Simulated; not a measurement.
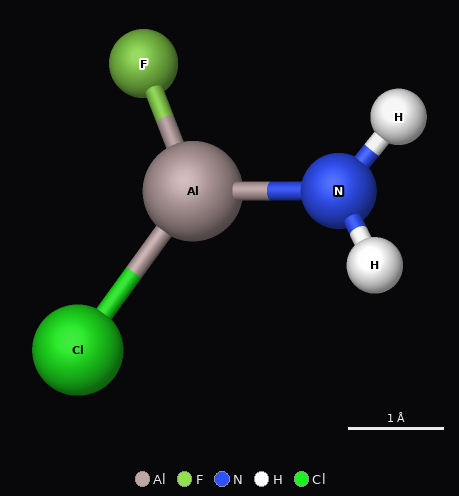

**Figure 1.** The starting structure (ball-and-stick view, seen at a tilt). Sticks mark near contacts. Bond lengths as drawn: Al–Cl 2.09 Å, Al–F 1.66 Å, Al–N 1.75 Å and H–N 1.01 Å.

# Molecular dynamics of AlNH2ClF

- system: AlNH2ClF
- method: RKS PBE0-D4/def2-SVP

One setting was made poor on purpose. It belongs to a series of runs on one base structure; here: dynamics from the start.

What the program printed:
```
Engine: dft, aarch64-unknown-linux-gnu
Functional definition: PBE0
  parameter a = 0.25
  parameter kappa = 0.804
  parameter beta = 0.06672455060314922
  exchange = (1 - a)*pbe_x(kappa = kappa, mu = beta*pi^2/3) + a*exact_x
  correlation = pbe_c(beta = beta)
739 factors; integrals over basis functions are off by at most 4.5e-4 eV
mean field evaluation 1: about -23336.0048 eV, gradient 6.2e1 eV
mean field evaluation 2: about -23325.1178 eV, gradient 9.1e1 eV
mean field evaluation 4: about -23343.1364 eV, gradient 4.2e0 eV
mean field evaluation 8: about -23343.1834 eV, gradient 5.0e-2 eV
mean field -23343.18340279 eV, -857.8461674744 hartree, gradient 3.3e-5 eV, S^2 0.000000; 0 other end points of the search recorded, 0 dependent functions left out
the calculation of the forces begins
reference -23343.18342922 eV, -857.8461684458 hartree; 24, 24 occupied and 50, 50 virtual orbitals, 739 factors
md step     0: t =     0.00 fs  T =   416.7 K  F+E_penalty+E_count = -23343.27949168 eV  E_kin = 0.323150 eV  (24 SCF iters)
these checks for a lower state are left out or cut short: starts, cluster_reference, orbital_swaps, neighbouring_geometries, increment
739 factors; integrals over basis functions are off by at most 3.8e-4 eV
mean field evaluation 16: about -23343.0500 eV, gradient 4.4e0 eV
mean field -23343.11978205 eV, -857.8438294554 hartree, gradient 1.2e-5 eV, S^2 0.000000; 0 other end points of the search recorded, 0 dependent functions left out
[... from here on the field's lines of each further geometry are left out, up to the last ...]
md step     1: t =     3.00 fs  T =   429.1 K  F+E_penalty+E_count = -23343.21577030 eV  E_kin = 0.332809 eV  (28 SCF iters, 5 dispersion substeps)
md step     2: t =     6.00 fs  T =   326.4 K  F+E_penalty+E_count = -23343.01758115 eV  E_kin = 0.253136 eV  (29 SCF iters, 5 dispersion substeps)
md step     3: t =     9.00 fs  T =   384.2 K  F+E_penalty+E_count = -23342.84591704 eV  E_kin = 0.297992 eV  (28 SCF iters, 5 dispersion substeps)
md step     4: t =    12.00 fs  T =   517.8 K  F+E_penalty+E_count = -23341.82364848 eV  E_kin = 0.401583 eV  (28 SCF iters, 5 dispersion substeps)
md step     5: t =    15.00 fs  T =  1124.2 K  F+E_penalty+E_count = -23341.82229121 eV  E_kin = 0.871878 eV  (29 SCF iters, 5 dispersion substeps)
md step     6: t =    18.00 fs  T = 44329.8 K  F+E_penalty+E_count = -23335.01238378 eV  E_kin = 34.380431 eV  (33 SCF iters, 7 dispersion substeps)
md step     7: t =    21.00 fs  T = 226525.7 K  F+E_penalty+E_count = -23328.77727594 eV  E_kin = 175.684237 eV  (54 SCF iters, 41 dispersion substeps)
md step     8: t =    24.00 fs  T = 292363.9 K  F+E_penalty+E_count = -23318.83663541 eV  E_kin = 226.745726 eV  (81 SCF iters, 45 dispersion substeps)
md step     9: t =    27.00 fs  T = 278633.1 K  F+E_penalty+E_count = -23325.56406307 eV  E_kin = 216.096693 eV  (45 SCF iters, 35 dispersion substeps)
md step    10: t =    30.00 fs  T = 267205.1 K  F+E_penalty+E_count = -23325.98031217 eV  E_kin = 207.233594 eV  (78 SCF iters, 35 dispersion substeps)
md step    11: t =    33.00 fs  T = 249903.0 K  F+E_penalty+E_count = -23323.40402185 eV  E_kin = 193.814804 eV  (109 SCF iters, 35 dispersion substeps)
md step    12: t =    36.00 fs  T = 233230.6 K  F+E_penalty+E_count = -23322.53853967 eV  E_kin = 180.884354 eV  (55 SCF iters, 35 dispersion substeps)
md step    13: t =    39.00 fs  T = 220786.7 K  F+E_penalty+E_count = -23322.91472079 eV  E_kin = 171.233360 eV  (78 SCF iters, 35 dispersion substeps)
md step    14: t =    42.00 fs  T = 207203.2 K  F+E_penalty+E_count = -23323.00293547 eV  E_kin = 160.698508 eV  (96 SCF iters, 35 dispersion substeps)
md step    15: t =    45.00 fs  T = 194950.2 K  F+E_penalty+E_count = -23322.59971570 eV  E_kin = 151.195564 eV  (104 SCF iters, 35 dispersion substeps)
md step    16: t =    48.00 fs  T = 183661.1 K  F+E_penalty+E_count = -23322.05128267 eV  E_kin = 142.440221 eV  (165 SCF iters, 35 dispersion substeps)
md step    17: t =    51.00 fs  T = 172519.0 K  F+E_penalty+E_count = -23321.62515144 eV  E_kin = 133.798844 eV  (179 SCF iters, 35 dispersion substeps)
md step    18: t =    54.00 fs  T = 162687.1 K  F+E_penalty+E_count = -23321.30375171 eV  E_kin = 126.173615 eV  (148 SCF iters, 35 dispersion substeps)
md step    19: t =    57.00 fs  T = 152406.5 K  F+E_penalty+E_count = -23320.97694445 eV  E_kin = 118.200363 eV  (272 SCF iters, 35 dispersion substeps)
md step    20: t =    60.00 fs  T = 144315.1 K  F+E_penalty+E_count = -23320.62702666 eV  E_kin = 111.925046 eV  (283 SCF iters, 35 dispersion substeps)
md step    21: t =    63.00 fs  T = 135875.3 K  F+E_penalty+E_count = -23320.28313225 eV  E_kin = 105.379469 eV  (178 SCF iters, 35 dispersion substeps)
md step    22: t =    66.00 fs  T = 128219.6 K  F+E_penalty+E_count = -23319.98953270 eV  E_kin = 99.441955 eV  (165 SCF iters, 35 dispersion substeps)
md step    23: t =    69.00 fs  T = 120403.5 K  F+E_penalty+E_count = -23319.76943327 eV  E_kin = 93.380174 eV  (250 SCF iters, 35 dispersion substeps)
md step    24: t =    72.00 fs  T = 112728.2 K  F+E_penalty+E_count = -23319.63042115 eV  E_kin = 87.427455 eV  (151 SCF iters, 35 dispersion substeps)
md step    25: t =    75.00 fs  T = 106154.2 K  F+E_penalty+E_count = -23319.57383479 eV  E_kin = 82.328947 eV  (576 SCF iters, 35 dispersion substeps)
md step    26: t =    78.00 fs  T = 99536.7 K  F+E_penalty+E_count = -23319.58610806 eV  E_kin = 77.196688 eV  (246 SCF iters, 35 dispersion substeps)
md step    27: t =    81.00 fs  T = 93879.5 K  F+E_penalty+E_count = -23319.63707846 eV  E_kin = 72.809218 eV  (180 SCF iters, 35 dispersion substeps)
md step    28: t =    84.00 fs  T = 87648.7 K  F+E_penalty+E_count = -23319.65786604 eV  E_kin = 67.976834 eV  (186 SCF iters, 35 dispersion substeps)
md step    29: t =    87.00 fs  T = 81649.5 K  F+E_penalty+E_count = -23319.61364762 eV  E_kin = 63.324085 eV  (197 SCF iters, 35 dispersion substeps)
md step    30: t =    90.00 fs  T = 76737.1 K  F+E_penalty+E_count = -23319.53145847 eV  E_kin = 59.514224 eV  (184 SCF iters, 35 dispersion substeps)
md step    31: t =    93.00 fs  T = 72832.4 K  F+E_penalty+E_count = -23319.47640809 eV  E_kin = 56.485933 eV  (250 SCF iters, 35 dispersion substeps)
md step    32: t =    96.00 fs  T = 69595.8 K  F+E_penalty+E_count = -23319.51019499 eV  E_kin = 53.975696 eV  (246 SCF iters, 35 dispersion substeps)
md step    33: t =    99.00 fs  T = 64726.5 K  F+E_penalty+E_count = -23319.60541276 eV  E_kin = 50.199267 eV  (247 SCF iters, 29 dispersion substeps)
md step    34: t =   102.00 fs  T = 61378.2 K  F+E_penalty+E_count = -23319.70020741 eV  E_kin = 47.602500 eV  (235 SCF iters, 29 dispersion substeps)
md step    35: t =   105.00 fs  T = 58258.7 K  F+E_penalty+E_count = -23319.74308229 eV  E_kin = 45.183099 eV  (247 SCF iters, 29 dispersion substeps)
md step    36: t =   108.00 fs  T = 55079.5 K  F+E_penalty+E_count = -23319.74469692 eV  E_kin = 42.717429 eV  (269 SCF iters, 29 dispersion substeps)
md step    37: t =   111.00 fs  T = 52936.1 K  F+E_penalty+E_count = -23319.75374587 eV  E_kin = 41.055142 eV  (260 SCF iters, 29 dispersion substeps)
md step    38: t =   114.00 fs  T = 49997.3 K  F+E_penalty+E_count = -23319.80627802 eV  E_kin = 38.775934 eV  (258 SCF iters, 29 dispersion substeps)
md step    39: t =   117.00 fs  T = 46538.9 K  F+E_penalty+E_count = -23319.91760672 eV  E_kin = 36.093715 eV  (460 SCF iters, 29 dispersion substeps)
the calculation of the forces begins
reference -23320.02872830 eV, -856.9952488820 hartree; 24, 24 occupied and 50, 50 virtual orbitals, 728 factors
728 factors; integrals over basis functions are off by at most 5.3e-4 eV
mean field evaluation 1088: about -23276.5402 eV, gradient 7.1e1 eV
mean field evaluation 1120: about -23320.0286 eV, gradient 4.0e-3 eV
mean field evaluation 1152: about -23320.0238 eV, gradient 8.8e-2 eV
mean field evaluation 1184: about -23319.8090 eV, gradient 1.3e0 eV
mean field evaluation 1216: about -23320.0279 eV, gradient 4.8e-4 eV
mean field -23320.02866489 eV, -856.9952465517 hartree, gradient 1.4e-10 eV, S^2 0.000000; 8 other end points of the search recorded, 0 dependent functions left out
the calculation of the forces begins
reference -23320.02872830 eV, -856.9952488820 hartree; 24, 24 occupied and 50, 50 virtual orbitals, 728 factors
md step    40: t =   120.00 fs  T = 43468.6 K  F+E_penalty+E_count = -23320.07615042 eV  E_kin = 33.712516 eV  (862 SCF iters, 29 dispersion substeps)
```

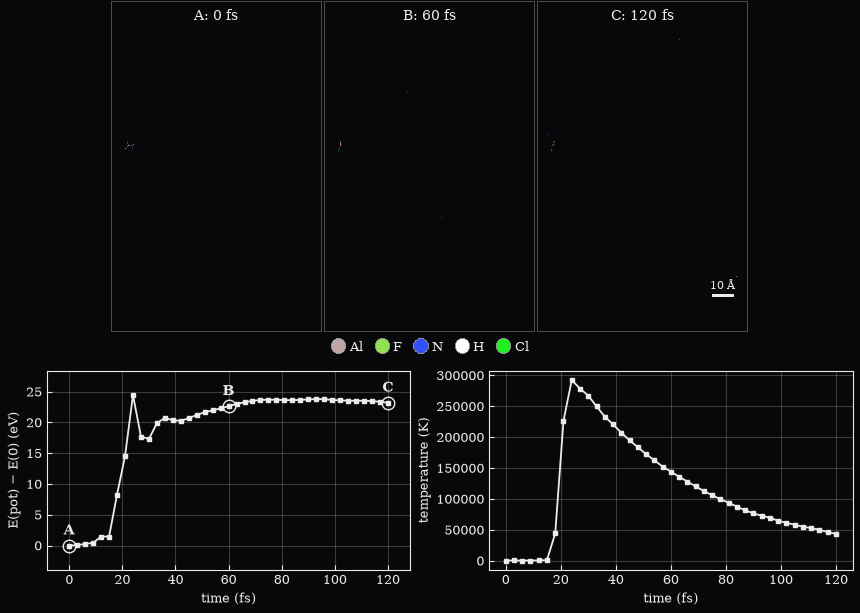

**Figure 2.** Frames of the molecular dynamics (ball-and-stick, seen on its broad side) above the curves, on which the letters mark them. The trajectory kept here has 41 frames over 120 fs. The temperature starts at 417 K, ranges from 326 to 292364 K and averages 83903 K over the second half. The potential energy ends 23.203 eV above its first value. After an unweighted best fit of the last frame on the first, the root-mean-square displacement is 50.10 Å, and H5 has moved furthest (91.46 Å).

```
Total energy: -23320.07621383 eV, -856.9969939428 hartree
Atom 0 at    -1.437993    -0.519625     0.713218 Å, force     0.428723     0.224002     0.139941 eV/Å
Atom 1 at    -0.132369    -1.118627     1.740004 Å, force    -1.707235     0.879345    -1.409126 eV/Å
Atom 2 at     2.258499     3.442302     5.439222 Å, force    -0.020541    -0.018665    -0.024856 eV/Å
Atom 3 at    70.897109   -37.951676     2.607360 Å, force    -0.000043     0.000029    -0.000110 eV/Å
Atom 4 at    30.368424    -8.735161  -108.596664 Å, force     0.000039    -0.000029     0.000111 eV/Å
Atom 5 at    -3.061220     0.941799    -0.966587 Å, force     1.299056    -1.084683     1.294039 eV/Å
Dipole moment:    -0.556152    -0.251202     0.477070 e Å
```

Trajectory as extended XYZ (Å, eV, eV/Å), 15 of the 41 frames kept, from step=0 to step=40:
```
6
Properties=species:S:1:pos:R:3:forces:R:3 step=0 time_fs=0.0 energy=-23343.27949 temperature=416.7
Al    0.0370   -0.0386   -0.0601    0.0023  -0.0030   0.0106
F    -0.0205   -0.5346    1.5204    0.0003  -0.0011   0.0015
N     1.5652    0.0056   -0.9121   -0.0022   0.0028  -0.0070
H     2.4590   -0.2557   -0.5129   -0.0019   0.0000   0.0017
H     1.6752    0.2982   -1.8757    0.0046  -0.0006  -0.0023
Cl   -1.7410    0.5250   -0.9946   -0.0031   0.0019  -0.0045
6
Properties=species:S:1:pos:R:3:forces:R:3 step=3 time_fs=9.0 energy=-23342.84592 temperature=384.2
Al    0.0046   -0.0445   -0.1035    1.9888  -0.2571   0.0827
F    -0.0013   -0.5554    1.4680   -0.0660  -0.0613   0.2253
N     1.6111   -0.0002   -0.9033   -0.2099  -1.5120   7.4510
H     2.4386   -0.4745   -0.4110   -1.7209   1.0694  -1.0822
H     1.7426    0.0453   -1.8092    1.0247   0.4038  -6.1116
Cl   -1.7391    0.5489   -0.9423   -1.0167   0.3571  -0.5652
6
Properties=species:S:1:pos:R:3:forces:R:3 step=6 time_fs=18.0 energy=-23335.01238 temperature=44329.8
Al    0.0299   -0.0558   -0.1422    1.1027  -0.2736   0.6702
F     0.0246   -0.5935    1.4225   -0.0648  -0.0525   0.1978
N     1.6181   -0.0349   -0.8864  -15.2031   3.3820  63.3079
H     2.4488   -0.5498   -0.4516   -1.8557   1.1092   0.2477
H     1.7920   -0.0897   -1.5030   16.8049  -4.4879 -63.8946
Cl   -1.7548    0.5743   -0.8835   -0.7839   0.3228  -0.5290
6
Properties=species:S:1:pos:R:3:forces:R:3 step=9 time_fs=27.0 energy=-23325.56406 temperature=278633.1
Al   -0.1160   -0.0712   -0.1510  -11.5740  -3.3593  -1.9086
F     0.0552   -0.6358    1.3920    0.3943  -0.6115   1.0839
N     1.3123    0.2626    0.1015   14.7027   2.9239   2.5547
H     8.3857   -3.8847   -0.2286   -0.0013   0.0013  -0.0067
H     5.6900   -1.1697  -15.8591    0.0012  -0.0012   0.0068
Cl   -1.7824    0.5982   -0.8315   -3.5229   1.0469  -1.7301
6
Properties=species:S:1:pos:R:3:forces:R:3 step=11 time_fs=33.0 energy=-23323.40402 temperature=249903.0
Al   -0.4664   -0.1347   -0.1437   16.7712  -4.6936   8.2266
F     0.0832   -0.6724    1.3891   -0.9658  -0.7020   0.0921
N     1.5367    0.6179    0.7063   -2.8277  -1.0600  -1.9691
H    14.2545   -7.2110    0.0625   -0.0011   0.0007  -0.0024
H     8.0668   -1.8689  -24.7893    0.0005  -0.0005   0.0025
Cl   -1.8392    0.6176   -0.8146  -12.9771   6.4553  -6.3497
6
Properties=species:S:1:pos:R:3:forces:R:3 step=14 time_fs=42.0 energy=-23323.00294 temperature=207203.2
Al   -0.6300   -0.3128    0.0197    2.1809   0.8971  -0.0218
F     0.1013   -0.7349    1.3985   -0.1073  -1.0847   1.4960
N     1.7754    1.0887    1.4763   -0.8629  -0.3557  -0.9194
H    22.4426  -11.8118    0.4640   -0.0004   0.0003  -0.0010
H    11.3889   -2.9005  -37.2451    0.0003  -0.0002   0.0010
Cl   -2.0842    0.7403   -0.8835   -1.2106   0.5432  -0.5548
6
Properties=species:S:1:pos:R:3:forces:R:3 step=17 time_fs=51.0 energy=-23321.62515 temperature=172519.0
Al   -0.6947   -0.4695    0.1921   -2.4366   2.4810  -3.3046
F     0.1366   -0.8311    1.4890    1.1909  -0.7441   2.3836
N     1.9382    1.4975    2.1080   -0.4154  -0.2918  -0.3819
H    29.9093  -16.0092    0.7896   -0.0002   0.0002  -0.0006
H    14.3883   -3.9606  -48.6499    0.0002  -0.0001   0.0006
Cl   -2.3605    0.8959   -0.9773    1.6612  -1.4452   1.3028
6
Properties=species:S:1:pos:R:3:forces:R:3 step=20 time_fs=60.0 energy=-23320.62703 temperature=144315.1
Al   -0.8034   -0.5501    0.2860   -0.0466   0.9911   0.5108
F     0.2115   -0.9400    1.6525   -1.2706   0.5512  -1.5441
N     2.0658    1.8695    2.6960   -0.2169  -0.2026  -0.1924
H    36.7478  -19.8732    1.1147   -0.0001   0.0001  -0.0004
H    16.9722   -5.0040  -59.1072    0.0001  -0.0001   0.0004
Cl   -2.5776    1.0040   -1.0402    1.5341  -1.3396   1.2257
6
Properties=species:S:1:pos:R:3:forces:R:3 step=23 time_fs=69.0 energy=-23319.76943 temperature=120403.5
Al   -0.9214   -0.6096    0.3800    1.0457   0.3782   1.5780
F     0.2550   -1.0368    1.7574   -2.2550   0.8980  -2.5739
N     2.1515    2.1846    3.2134   -0.1108  -0.1115  -0.1043
H    43.1005  -23.3940    1.4199   -0.0001   0.0001  -0.0003
H    19.3485   -5.9700  -68.6924    0.0001  -0.0001   0.0003
Cl   -2.7452    1.0447   -1.0860    1.3201  -1.1646   1.1002
6
Properties=species:S:1:pos:R:3:forces:R:3 step=26 time_fs=78.0 energy=-23319.58611 temperature=99536.7
Al   -1.0016   -0.6496    0.5102    0.9496   0.2618   1.1548
F     0.2082   -1.0870    1.7813   -2.0020   0.7794  -2.0769
N     2.1941    2.4704    3.6895   -0.0627  -0.0597  -0.0632
H    49.0220  -26.6994    1.6079   -0.0001   0.0001  -0.0002
H    21.5130   -6.7629  -77.3314    0.0001  -0.0001   0.0002
Cl   -2.8712    1.0607   -1.1156    1.1151  -0.9815   0.9854
6
Properties=species:S:1:pos:R:3:forces:R:3 step=29 time_fs=87.0 energy=-23319.61365 temperature=81649.5
Al   -1.0539   -0.6797    0.6402   -1.3825   1.0060  -1.2818
F     0.0976   -1.0965    1.7325    0.4380  -0.1125   0.4169
N     2.2107    2.7040    4.1311   -0.0434  -0.0387  -0.0458
H    54.4696  -29.6697    1.7787   -0.0001   0.0000  -0.0002
H    23.6176   -7.4487  -85.1375    0.0001   0.0000   0.0002
Cl   -2.9640    1.0473   -1.1171    0.9879  -0.8547   0.9108
6
Properties=species:S:1:pos:R:3:forces:R:3 step=31 time_fs=93.0 energy=-23319.47641 temperature=72832.4
Al   -1.0986   -0.6801    0.6854   -3.0473   1.6009  -2.7796
F     0.0303   -1.1002    1.7100    2.1083  -0.7360   1.9056
N     2.2262    2.8399    4.4045   -0.0358  -0.0315  -0.0390
H    57.8012  -31.4848    1.9455   -0.0001   0.0000  -0.0002
H    25.0090   -7.8009  -89.9397    0.0001   0.0000   0.0002
Cl   -3.0069    1.0295   -1.1077    0.9749  -0.8334   0.9131
6
Properties=species:S:1:pos:R:3:forces:R:3 step=34 time_fs=102.0 energy=-23319.70021 temperature=61378.2
Al   -1.2079   -0.6406    0.6986   -1.1024   0.8836  -1.0181
F    -0.0086   -1.1335    1.7315    0.0838   0.0240   0.0517
N     2.2347    3.0433    4.7781   -0.0280  -0.0245  -0.0319
H    62.5167  -33.8914    2.1788   -0.0001   0.0000  -0.0001
H    26.9748   -8.1848  -96.6832    0.0001   0.0000   0.0001
Cl   -3.0512    0.9997   -1.0788    1.0466  -0.8831   0.9984
6
Properties=species:S:1:pos:R:3:forces:R:3 step=37 time_fs=111.0 energy=-23319.75375 temperature=52936.1
Al   -1.3446   -0.5813    0.6914    0.7743   0.1043   0.4891
F    -0.0336   -1.1501    1.7614   -1.9260   0.9108  -1.6102
N     2.2484    3.2477    5.1223   -0.0230  -0.0205  -0.0271
H    66.8866  -36.0264    2.3980    0.0000   0.0000  -0.0001
H    28.7435   -8.4985 -102.8804    0.0000   0.0000   0.0001
Cl   -3.0718    0.9772   -1.0359    1.1747  -0.9945   1.1483
6
Properties=species:S:1:pos:R:3:forces:R:3 step=40 time_fs=120.0 energy=-23320.07615 temperature=43468.6
Al   -1.4380   -0.5196    0.7132    0.4287   0.2240   0.1399
F    -0.1324   -1.1186    1.7400   -1.7072   0.8793  -1.4091
N     2.2585    3.4423    5.4392   -0.0205  -0.0187  -0.0249
H    70.8971  -37.9517    2.6074    0.0000   0.0000  -0.0001
H    30.3684   -8.7352 -108.5967    0.0000   0.0000   0.0001
Cl   -3.0612    0.9418   -0.9666    1.2991  -1.0847   1.2940
```

The run was set up as follows.

Input:
```yaml
crystal:
  periodic: [false, false, false]
  atoms:
    - { symbol: Al, position_ang: [0.036993, -0.038627, -0.060147] }
    - { symbol: F, position_ang: [-0.0205, -0.534611, 1.520446] }
    - { symbol: "N", position_ang: [1.565174, 0.00565, -0.912075] }
    - { symbol: H, position_ang: [2.459037, -0.25568, -0.512909] }
    - { symbol: H, position_ang: [1.675192, 0.298246, -1.87568] }
    - { symbol: Cl, position_ang: [-1.740995, 0.525022, -0.994635] }
basis:
  gaussian: { orbitals: def2-SVP }
hamiltonian:
  xc: pbe0
  dispersion: d4
md:
  timestep: 3.0
  n_steps: 40
  ensemble: nvt_langevin
  temperature: 500.0
  initial_velocities: maxwell_boltzmann
  seed: 754742
  friction: 0.01
```

Run as:
```bash
dft run input.yaml --threads 1 --pin off --max-ram 2048MiB --backend cpu --events-out ev --progress --plain --runs-dir out
```

Results in brief:

| quantity | value |
| --- | --- |
| outcome | finished |
| mean temperature over the second half | 83903 K |
| trajectory | 40 steps, 120 fs |
| ensemble | nvt_langevin |
| temperature in the input | 500.0 K |
| time step | 3.0 fs |
| potential energy (last step) | −23320.0762 eV |
| mean-field energy (last step) | −23320.0287 eV |
| largest force (length of the vector) (last step) | 2.382 eV/Å |
| hardware | 1 thread of Arm Neoverse V1, 24 GiB of memory available, shared host |
| wall time | 5 min |
| peak memory | 0.17 GiB |

A deliberately poor setting: time step. So short a trajectory is not equilibrated. The logged temperature at the start can lie below the typed one, since it is counted over all degrees of freedom. The mean temperature stays far from the 500 K of the thermostat over the second half: the run isn't equilibrated. The integration failed: the conserved energy drifts or the temperature runs away, so the later frames and the averages aren't results; the time step is too long for this system.
